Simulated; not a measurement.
# Band gap of ZrSe2 (2H monolayer) from density functionals to GW

Aim: the gap of ZrSe2 (2H monolayer) at several levels of theory on one structure, with the time that each takes.

Main program and level: unnamed code; density functionals, hybrids and G0W0, plane waves, PAW.

### Step 1. Set-up

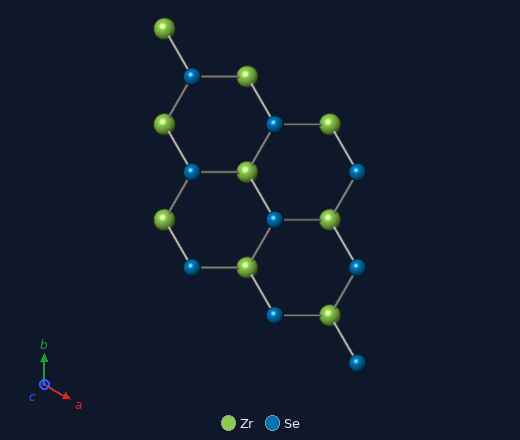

The cell as given, from above (zirconium green, selenium blue). 3×3×1 cells are drawn.

The cell holds 3 atoms: 1 Zr and 2 Se. Its edges and angles: a = 3.706 Å, b = 3.706 Å, c = 29.900 Å, α = 90.0°, β = 90.0°, γ = 120.0°. Vacuum lies along c.

The structure was relaxed with PBE. The runs that relaxed it are not among those shown. The Coulomb interaction is cut off across the vacuum.

The logs state that the PAW files were generated under PBE.

### Step 2. PBE on the 6×6×1 mesh

Levels along a band path and on the mesh show where this functional puts the band edges.

This step: DFT, PBE, plane waves, PAW; PAW set soft_1.

The input, input.yaml:

```yaml
crystal:
  lattice:
    - [3.706453634, 0.0, 0.0]
    - [-1.853226817, 3.209883005, 0.0]
    - [0.0, 0.0, 29.9]
  atoms:
    - { symbol: Zr, position: [0.3333333333, 0.6666666667, 0.5] }
    - { symbol: Se, position: [0.6666666667, 0.3333333333, 0.5564375631] }
    - { symbol: Se, position: [0.6666666667, 0.3333333333, 0.4435624369] }
  periodic: [true, true, false]
kpoints:
  mp_grid: { grid: [6, 6, 1] }
  band_path:
    path:
      - [0, 0, 0]
      - [0.5, 0, 0]
      - [0.3333333333333, 0.3333333333333, 0]
      - [0, 0, 0]
    npoints: 10
hamiltonian:
  xc: pbe
  pseudopotentials: { kind: paw, paw: { folder: soft_1 } }
scf:
  occupations: { method: fermi_dirac, width: 0.02 }
  n_extra_bands: 5
output:
  eigenvalues: true
  forces: true
  stress: true
  write_density: true
  write_potential: true
  elf: true
  volumetric_format: npy
```

Run with:

```sh
> dft run input.yaml --threads 4 --pin off --max-ram 17510MiB --backend cpu --events-out ev --progress --plain --runs-dir out
```

Numbers of over 12 decimals in the logs are rounded to 6 here.

The program printed:

```text
scf.n_extra_bands = 5 over 22 filled bands (N_el = 44.0): the run solves 27 bands
Engine: dft, aarch64-unknown-linux-gnu
Pseudopotentials: kind: paw
Pseudopotential: Zr, paw, valence charge 12, recommended cutoff 420 eV (normal), soft_1/Zr.paw
Pseudopotential: Se, paw, valence charge 16, recommended cutoff 420 eV (normal), soft_1/Se.paw
Functional definition: PBE
  parameter kappa = 0.804
  parameter beta = 0.066725
  exchange = pbe_x(kappa = kappa, mu = beta*pi^2/3)
  correlation = pbe_c(beta = beta)
Crystal: 3 atoms, lattice volume = 355.729 Å³
Basis set: ecut = 420 eV, 6999 PW (Γ), exchange–correlation on 50×50×400 points (8 copies of the dense FFT grid, shifted against one another)
Bands: 27, of which v1, the nominal top of the filled ones, is band 22 counted from 1 (21 counted from 0)
Symmetry: 12 space group operations
Space group: P-6m2 (ITA 187), of the structure as read, at distance tolerance 7.1e-5 Å
k-points: 7 of 36 (time reversal used)
Non-local potential: Zr, projectors of the file, l = 0: 3, l = 1: 2, l = 2: 2, l = 3: 1
Non-local potential: Se, projectors of the file, l = 0: 2, l = 1: 2, l = 2: 3, l = 3: 1
PAW form: soft (Blöchl's): semilocal exchange-correlation on the pseudo side does not see the compensation charge
PAW one-centre angular grid: Zr, 590 points (default); XC on 64 Gauss nodes
PAW one-centre angular grid: Se, 590 points (default); XC on 64 Gauss nodes
Initial density: superposition of atomic densities (neutral atoms: chi_scale 0, normalization atom)
Initial wavefunctions: pseudopotential atomic-orbital guess
Functional: x = pbe(κ = 0.804, μ = 0.219515), c = pbe(β = 0.066725)
SCF iter   1: F=—  HF=-15126.159667 eV  |F-HF|=—  |Δ(HF+E_count)|=         —  Δρ=1.80e-2  dr2=1.83e0  ethr=3.10e-3  ⟨swp⟩=13.3  Hψ=1179  notcnv=0
preconditioner: auto → Resta (q_TF=auto, 1.926 Å⁻¹)  ε∞=1.9  [insulator: Δε(μ)=1.320 eV  Ē_g=8.153 eV  σ=0.020 eV  W_gap=1.00  n_scr=18 (ndim 8)  ℏωp=7.9 eV  f_vac=0.757  D(μ)=0.00/eV (n_scr^D=0)  ε∞_Penn≈1.9  vacuum switching on, ρ_ref=4.8e-3 e/Å³]
SCF iter   2: F=—  HF=-15125.758272 eV  |F-HF|=—  |Δ(HF+E_count)|=   4.01e-1  Δρ=8.85e-3  dr2=5.69e-1  ethr=3.10e-3  ⟨swp⟩=4.0  Hψ=420  notcnv=0  defer=7
SCF iter   3: F=—  HF=-15125.707190 eV  |F-HF|=—  |Δ(HF+E_count)|=   5.11e-2  Δρ=5.61e-3  dr2=2.37e-1  ethr=1.29e-3  ⟨swp⟩=3.6  Hψ=339  notcnv=0  defer=7
SCF iter   4: F=—  HF=-15125.674841 eV  |F-HF|=—  |Δ(HF+E_count)|=   3.23e-2  Δρ=1.93e-3  dr2=1.03e-2  ethr=5.38e-4  ⟨swp⟩=3.4  Hψ=356  notcnv=0  defer=6
SCF iter   5: F=—  HF=-15125.675067 eV  |F-HF|=—  |Δ(HF+E_count)|=   2.25e-4  Δρ=2.61e-4  dr2=4.30e-4  ethr=2.34e-5  ⟨swp⟩=3.3  Hψ=366  notcnv=0  defer=6
SCF iter   6: F=—  HF=-15125.675139 eV  |F-HF|=—  |Δ(HF+E_count)|=   7.20e-5  Δρ=1.07e-4  dr2=2.19e-5  ethr=9.78e-7  ⟨swp⟩=3.3  Hψ=371  notcnv=0  defer=6
SCF iter   7: F=—  HF=-15125.675162 eV  |F-HF|=—  |Δ(HF+E_count)|=   2.34e-5  Δρ=1.63e-5  dr2=1.42e-6  ethr=4.97e-8  ⟨swp⟩=4.1  Hψ=479  notcnv=0  defer=6
SCF iter   8: F=-15125.675162 eV  HF=-15125.675162 eV  |F-HF|=2.72e-9  |Δ(HF+E_count)|=   2.68e-7  Δρ=5.91e-6  dr2=7.56e-8  ethr=2.27e-10  ⟨swp⟩=22.3  Hψ=2007  notcnv=0
SCF 1 converged in 8 iterations: F = -15125.675162 eV  dr2 = 7.56e-8
[...]
NSCF: frozen V_eff on 31 k-points
SCF converged after 8 iterations
Free energy (F): -15125.675162 eV
Harris-Foulkes:  -15125.675162 eV  (|F-HF|=2.72e-9)
Internal energy: -15125.675162 eV  (E = F + TS)
E sigma→0 (E₀):  -15125.675162 eV
Fermi energy:    -5.922476 eV
--- Per-component energies (eV) ---
  E_band       = -1527.628532
  E_kinetic    = 536.747126
  E_local      = -90393.301145  (includes V_loc(G=0)·N_el)
  E_nonlocal   = -635.444972
  E_hartree    = 44899.279281
  E_xc         = -325.373014
  E_vxc        = -364.041743  (∫ρ·V_xc dr)
  E_paw        = -7223.628914  (= ΣΔE_a)
  E_vpaw       = -470.174463  (= ΣTr[D̂ρ^β])
  E_aug_tail   = -0.000765  (compensation charges beyond the density's cutoff)
  E_ewald      = 38016.047242
  E_smearing   = -0.000000  (= −TS)
  E_closure    = -0.000000  (closes the sum)
  Σ components = -15125.675162   (vs F -15125.675162, Δ=0.00e0)
--- Forces (eV/Å), atoms counted from 1 ---
  atom   1  Zr     0.00000000    -0.00000000    -0.00000000
  atom   2  Se     0.00000000    -0.00000000    -0.00069336
  atom   3  Se     0.00000000    -0.00000000     0.00069336
  max |Σ_I F_I| component: 7.63e-17 eV/Å
--- 2D stress c σ (N/m, compression-positive) ---
       -0.002934       0.000000       0.000000
        0.000000      -0.002934       0.000000
        0.000000       0.000000       0.000000
  P = ½ c Tr σ = -0.0029 N/m
--- Band table (eV; the first three rows and the last of 7) ---
  k-point 0: bands = [... 18 lower, -7.4938, -6.6790, -6.6003, -6.6003, -4.2903, -2.7575, -2.7575, -2.6267, ... 1 higher]
  k-point 1: bands = [... 18 lower, -7.5617, -7.2824, -7.0136, -6.3892, -4.7492, -2.8733, -2.8367, -2.8148, ... 1 higher]
  k-point 2: bands = [... 18 lower, -8.6397, -7.6268, -6.8844, -6.6372, -5.4702, -2.9096, -2.6155, -2.2528, ... 1 higher]
  k-point 6: bands = [... 18 lower, -8.7587, -8.5635, -7.7989, -6.9168, -4.8085, -3.5147, -1.8066, -1.7622, ... 1 higher]
```

Run time: 3.9 s. Hardware: 4 threads of Arm Neoverse V2, shared host; peak memory 0.64 GiB; 15 s of CPU time.

This step gave:

| Quantity | Value |
| --- | --- |
| filled bands | 22 |
| gap | 0.7959 eV |
| valence top at | k = (0.100, 0.100, 0.000) |
| conduction bottom at | k = (0.400, 0.000, 0.000) |
| least direct gap | 1.096 eV |
| cell height | 29.9 Å |
| thickness between outer atoms | 3.375 Å |
| ionisation potential (top face) | 6.308 eV |
| electron affinity (top face) | 5.512 eV |

Over mesh and path the gap is 0.796 eV, from k = (0.100, 0.100, 0.000) to k = (0.400, 0.000, 0.000). The least direct gap found is 1.096 eV, at k = (0.167, 0.167, 0.000). On the 6×6×1 mesh alone the same run gives 0.909 eV, so that mesh misses an edge of PBE: 0.909 − 0.796 = +0.113 eV.

### Step 3. PBE+SOC on the 9×9×1 mesh

This run has two-component orbitals with spin-orbit coupling.

This step: DFT, PBE with spin-orbit coupling, plane waves, PAW; PAW set soft_1.

Changes to input.yaml since step 2:

```diff
@@ -11,3 +11,3 @@
 kpoints:
-  mp_grid: { grid: [6, 6, 1] }
+  mp_grid: { grid: [9, 9, 1] }
   band_path:
@@ -21,6 +21,9 @@
   xc: pbe
-  pseudopotentials: { kind: paw, paw: { folder: soft_1 } }
+  pseudopotentials: { kind: paw_fr, paw: { folder: soft_1 } }
 scf:
   occupations: { method: fermi_dirac, width: 0.02 }
-  n_extra_bands: 5
+  n_extra_bands: 10
+magnetization:
+  noncollinear: true
+  spin_orbit: true
 output:
@@ -29,5 +32 @@
   stress: true
-  write_density: true
-  write_potential: true
-  elf: true
-  volumetric_format: npy
```

The program printed:

```text
[...]
non-collinear run that drives no moment, with spin-orbit: no starting moment large enough to seed its density (crystal.atoms[].spin), no starting occupations that ask for one, no magnetisation constraint and no magnetic field, so the semilocal B_xc is pinned to zero
Crystal: 3 atoms, lattice volume = 355.729 Å³
Basis set: ecut = 420 eV, 6999 PW (Γ), exchange–correlation on 50×50×400 points (8 copies of the dense FFT grid, shifted against one another)
Bands: 54, of which v1, the nominal top of the filled ones, is band 44 counted from 1 (43 counted from 0)
Symmetry: 12 space group operations + 12 with time reversal
[...]
k-points: 12 of 81 (time reversal used)
Projection manifold: j_resolved (fully-relativistic pseudo-atomic orbitals)
[...]
Fermi energy:    -5.873386 eV
[...]
--- Forces (eV/Å), atoms counted from 1 ---
  atom   1  Zr     0.00000000    -0.00000000    -0.00000000
  atom   2  Se     0.00000000    -0.00000000     0.01033250
  atom   3  Se     0.00000000    -0.00000000    -0.01033250
  max |Σ_I F_I| component: 8.85e-17 eV/Å
--- 2D stress c σ (N/m, compression-positive) ---
       -0.048510       0.000000       0.000000
       -0.000000      -0.048510       0.000000
        0.000000       0.000000       0.000000
  P = ½ c Tr σ = -0.0485 N/m
--- Band table (eV; the first three rows and the last of 12) ---
  k-point 0: bands = [... 40 lower, -6.6616, -6.6616, -6.4896, -6.4896, -4.2798, -4.2798, -2.8258, -2.8258, ... 6 higher]
  k-point 1: bands = [... 40 lower, -6.8016, -6.8016, -6.3552, -6.3552, -4.4855, -4.4855, -2.8956, -2.8956, ... 6 higher]
  k-point 2: bands = [... 40 lower, -7.1585, -7.1585, -6.4521, -6.4521, -5.0369, -5.0369, -2.8881, -2.8881, ... 6 higher]
  k-point 11: bands = [... 40 lower, -7.8915, -7.6930, -6.9172, -6.9065, -4.8614, -4.7367, -3.5119, -3.5017, ... 6 higher]
[key lines of the parts left out:]
SCF converged after 9 iterations
Magnetization: |M| = 0.0000 μB,  M = (+0.0000, +0.0000, +0.0000) μB
Free energy (F): -15126.866641 eV
```

Elapsed: 34 s, on 4 threads; peak memory 1.7 GiB; 2.2 min of CPU time.

Numbers from this step:

```
filled bands                    : 44
gap                             : 0.7462 eV
valence top at                  : k = (0.111, 0.111, 0.000)
conduction bottom at            : k = (0.400, 0.000, 0.000)
least direct gap                : 1.027 eV
cell height                     : 29.9 Å
thickness between outer atoms   : 3.375 Å
ionisation potential (top face) : 6.249 eV
electron affinity (top face)    : 5.503 eV
```

Over mesh and path the gap is 0.746 eV, from k = (0.111, 0.111, 0.000) to k = (0.400, 0.000, 0.000). The least direct gap found is 1.027 eV, at k = (0.167, 0.167, 0.000). On the 9×9×1 mesh alone the same run gives 0.774 eV, so that mesh misses an edge of PBE+SOC: 0.774 − 0.746 = +0.028 eV. PBE+SOC against PBE: 0.746 − 0.796 = −0.050 eV. The runs also differ in mesh (6×6×1 and 9×9×1), and the valence top lies at another k point, so how much of this comes from spin-orbit coupling alone is not known.

### Step 4. HSE06 on the 6×6×1 mesh

HSE06 mixes in a quarter of exact exchange at short range.

This step: DFT, HSE06, plane waves, PAW; PAW set soft_1.

The input, input.yaml:

```yaml
crystal:
  lattice:
    - [3.706453634, 0.0, 0.0]
    - [-1.853226817, 3.209883005, 0.0]
    - [0.0, 0.0, 29.9]
  atoms:
    - { symbol: Zr, position: [0.3333333333, 0.6666666667, 0.5] }
    - { symbol: Se, position: [0.6666666667, 0.3333333333, 0.5564375631] }
    - { symbol: Se, position: [0.6666666667, 0.3333333333, 0.4435624369] }
  periodic: [true, true, false]
kpoints:
  mp_grid: { grid: [6, 6, 1] }
  band_path:
    path:
      - [0.0, 0.0, 0.0]
      - [0.5, 0.0, 0.0]
      - [0.3333333333, 0.3333333333, 0.0]
      - [0.1, 0.1, 0.0]
      - [0.4, 0.0, 0.0]
      - [0.1666666667, 0.1666666667, 0.0]
    npoints: 1
hamiltonian:
  xc: hse06
  pseudopotentials: { kind: paw, paw: { folder: soft_1 } }
scf:
  occupations: { method: fixed }
  n_extra_bands: 5
  convergence: { dr2_threshold: 1.0e-10 }
output:
  eigenvalues: true
```

The program printed:

```text
[...]
davidson cushion auto → on  (no smearing: the cushion is to keep the highest requested band from converging to the state above it; pin scf.eigensolver.cushion to override)
Crystal: 3 atoms, lattice volume = 355.729 Å³
Basis set: ecut = 420 eV, 6999 PW (Γ)
Bands: 27, of which v1, the nominal top of the filled ones, is band 22 counted from 1 (21 counted from 0)
Symmetry: 12 space group operations
[...]
k-points: 7 of 36 (time reversal used)
[...]
k-point 0: bands = [... 18 lower, -8.1923, -7.3428, -7.2466, -7.2466, -3.9753, -2.5849, -2.5849, -2.3060, ... 1 higher]
  k-point 1: bands = [... 18 lower, -8.3160, -7.9752, -7.7090, -7.0452, -4.5049, -2.6823, -2.4995, -2.4956, ... 1 higher]
  k-point 2: bands = [... 18 lower, -9.5293, -8.4056, -7.5750, -7.3192, -5.3439, -2.5545, -2.1793, -1.9966, ... 1 higher]
  k-point 6: bands = [... 18 lower, -9.6558, -9.4544, -8.6129, -7.6394, -4.6240, -3.1103, -1.4740, -1.3542, ... 1 higher]
  the weakly bound empty levels are not read free of the cell's end (exact_exchange)
[key lines of the parts left out:]
Free energy (F): -15131.228711 eV
Fermi energy:    -7.044558 eV
```

The job ended after 84 s (4 threads; peak memory 4.9 GiB; 5.3 min of CPU time).

Numbers from this step:

```
gap                             : 1.534 eV
valence top at                  : k = (0.100, 0.100, 0.000)
conduction bottom at            : k = (0.400, 0.000, 0.000)
least direct gap                : 1.933 eV
ionisation potential (top face) : 6.959 eV
electron affinity (top face)    : 5.425 eV
exact-exchange fraction         : 0.25
```

Over mesh and listed points the gap is 1.534 eV, from k = (0.100, 0.100, 0.000) to k = (0.400, 0.000, 0.000). The least direct gap found is 1.933 eV, at k = (0.167, 0.167, 0.000). On the 6×6×1 mesh alone the same run gives 1.642 eV, so that mesh misses an edge of HSE06: 1.642 − 1.534 = +0.108 eV. HSE06 against PBE: 1.534 − 0.796 = +0.738 eV, with the same mesh, files and cutoff, and both edges at the same k points.

### Step 5. PBE0 on the 6×6×1 mesh

PBE0 mixes in a quarter of exact exchange at all distances.

This step: DFT, PBE0, plane waves, PAW; PAW set soft_1.

Changes to input.yaml since step 4:

```diff
@@ -22,3 +22,3 @@
 hamiltonian:
-  xc: hse06
+  xc: pbe0
   pseudopotentials: { kind: paw, paw: { folder: soft_1 } }
@@ -27,3 +27,2 @@
   n_extra_bands: 5
-  convergence: { dr2_threshold: 1.0e-10 }
 output:
```

The program printed:

```text
[...]
Crystal: 3 atoms, lattice volume = 355.729 Å³
Basis set: ecut = 420 eV, 6999 PW (Γ)
Bands: 27, of which v1, the nominal top of the filled ones, is band 22 counted from 1 (21 counted from 0)
Symmetry: 12 space group operations
[...]
k-points: 7 of 36 (time reversal used)
[...]
k-point 0: bands = [... 18 lower, -8.5769, -7.7118, -7.6006, -7.6006, -3.6100, -2.2375, -2.2375, -1.9288, ... 1 higher]
  k-point 1: bands = [... 18 lower, -8.6994, -8.3533, -8.0760, -7.4045, -4.1449, -2.3389, -2.1282, -2.1268, ... 1 higher]
  k-point 2: bands = [... 18 lower, -9.9323, -8.7903, -7.9357, -7.6912, -5.0053, -2.1855, -1.8057, -1.6397, ... 1 higher]
  k-point 6: bands = [... 18 lower, -10.0656, -9.8490, -9.0042, -8.0222, -4.2587, -2.7386, -1.1110, -0.9772, ... 1 higher]
  the weakly bound empty levels are not read free of the cell's end (exact_exchange)
[key lines of the parts left out:]
Free energy (F): -15130.811599 eV
Fermi energy:    -7.404472 eV
```

It took 83 s on 4 threads; peak memory 4.9 GiB.

This step gave:

| Item | Value |
| --- | --- |
| gap | 2.219 eV |
| valence top at | k = (0.100, 0.100, 0.000) |
| conduction bottom at | k = (0.400, 0.000, 0.000) |
| least direct gap | 2.645 eV |
| ionisation potential (top face) | 7.313 eV |
| electron affinity (top face) | 5.094 eV |
| exact-exchange fraction | 0.25 |

Over mesh and listed points the gap is 2.219 eV, from k = (0.100, 0.100, 0.000) to k = (0.400, 0.000, 0.000). The least direct gap found is 2.645 eV, at k = (0.167, 0.167, 0.000). On the 6×6×1 mesh alone the same run gives 2.330 eV, so that mesh misses an edge of PBE0: 2.330 − 2.219 = +0.111 eV. PBE0 against HSE06: 2.219 − 1.534 = +0.685 eV, with the same mesh, files and cutoff, and both edges at the same k points.

### Step 6. G0W0@PBE, 6×6×1 mesh, 689 empty bands, screening to 90 eV, PAW set soft_1 files

G0W0 replaces the xc potential by a self-energy built once from the orbitals of the start. Levels are corrected in the window of bands that the input names, at points of the mesh.

This step: G0W0 on PBE, plane waves, PAW; PAW set soft_1.

The input, input.yaml:

```yaml
crystal:
  lattice:
    - [3.706453634, 0.0, 0.0]
    - [-1.853226817, 3.209883005, 0.0]
    - [0.0, 0.0, 29.9]
  atoms:
    - { symbol: Zr, position: [0.3333333333, 0.6666666667, 0.5] }
    - { symbol: Se, position: [0.6666666667, 0.3333333333, 0.5564375631] }
    - { symbol: Se, position: [0.6666666667, 0.3333333333, 0.4435624369] }
  periodic: [true, true, false]
kpoints:
  mp_grid: { grid: [6, 6, 1] }
hamiltonian:
  xc: pbe
  pseudopotentials: { kind: paw, paw: { folder: soft_1 } }
scf:
  occupations: { method: fixed }
  convergence: { dr2_threshold: 1.0e-10 }
gw:
  n_empty_bands: 689
  ecut_chi: 90.0
  qp_bands: [v2, c2]
  qp_kpoints: band_edges
  screening: { model: contour_deformation }
```

The program printed:

```text
[...]
Crystal: 3 atoms, lattice volume = 355.729 Å³
Basis set: ecut = 420 eV, 6999 PW (Γ)
Bands: 27, of which v1, the nominal top of the filled ones, is band 22 counted from 1 (21 counted from 0)
Symmetry: 12 space group operations
[...]
k-points: 7 of 36 (time reversal used)
[...]
1    24     -2.8734   -11.0481    -4.2162   -15.9109  0.7102    -2.1908    -2.2268  root
[...]
6    21     -7.7991   -16.9330     2.4053   -13.8988  0.6431    -8.4299    -8.4281  root
     6    22     -6.9170   -17.6494     1.9463   -15.1524  0.6736    -7.4960    -7.4676  root
     6    23     -4.8087    -9.9179    -4.7070   -15.1664  0.6835    -4.2398    -4.2672  root
     6    24     -3.5149    -9.7617    -5.7479   -16.1621  0.7487    -2.8456    -2.8625  root
[key lines of the parts left out:]
SCF converged after 10 iterations
Free energy (F): -15125.675146 eV
Fermi energy:    -6.379630 eV
```

The job ended after 11 min (4 threads; peak memory 8.7 GiB).

Numbers from this step:

```yaml
bands_summed: 711
plane_waves_in_the_screening_matrix: 665
g0w0_gap_over_the_corrected_points: 1.935 eV
k_of_the_valence_top: 0.1667, 0.1667, 0
k_of_the_conduction_bottom: 0, -0.5, 0
starting_gap_on_the_mesh: 0.9092 eV
z_at_the_valence_top: 0.6936
z_at_the_conduction_bottom: 0.7050
least_direct_g0w0_gap_over_the_corrected_points: 2.230 eV
```

Over all 7 irreducible mesh points the G0W0 gap is 1.935 eV, from k = (0.167, 0.167, 0.000) to k = (0.000, -0.500, 0.000). The PBE gap of this run on the mesh is 0.909 eV. Other states bound it: the two that bound the G0W0 gap lie 0.921 eV apart in PBE, so state for state the correction is 1.935 − 0.921 = +1.014 eV, while gap against gap it is 1.935 − 0.909 = +1.026 eV.

(Continued in part 2 of 2.)

[Paths, hosts, dates, memory and timing lines, banners, echoed tables and standing remarks are left out of the program output.]

[Logs are printed without paths, hosts, clocks, repeated set-up lines and the standing remarks that a program may print on its own settings, such as how far it seeks lower states.]

[Runs of the session that timed out or met a known fault of the program may be left out.]

[Cells called generated may have been cut or substituted from an entry of the Crystallography Open Database or the Materials Project.]

[Hosts, paths, dates, database ids (printed as entryN), source tags and the programs' standing remarks are cut or masked in the printed files.]
